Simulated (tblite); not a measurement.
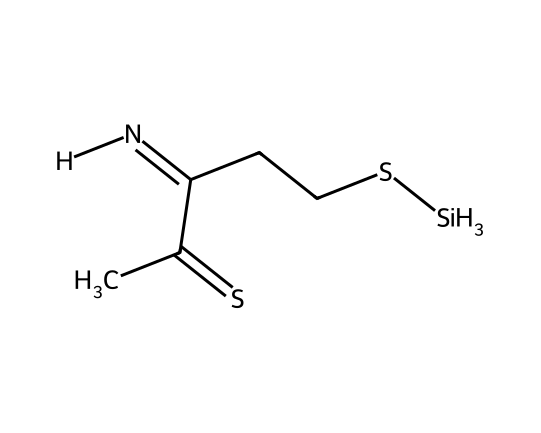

The picture comes from a calculation with tblite.

2D structure.

**Give its SMILES.**

[H]/N=C(/CCS[SiH3])C(C)=S

**Give the formula, hydrogens included.**

C5H11NS2Si.

**An optimisation with GFN2-xTB gave a structure of which point group?**

C1. Other conformers may differ.

Timing: the GFN2-xTB harmonic vibrations run behind this needed 1.3 s of wall time on one thread of Intel Xeon Platinum 8488C. Shared host.
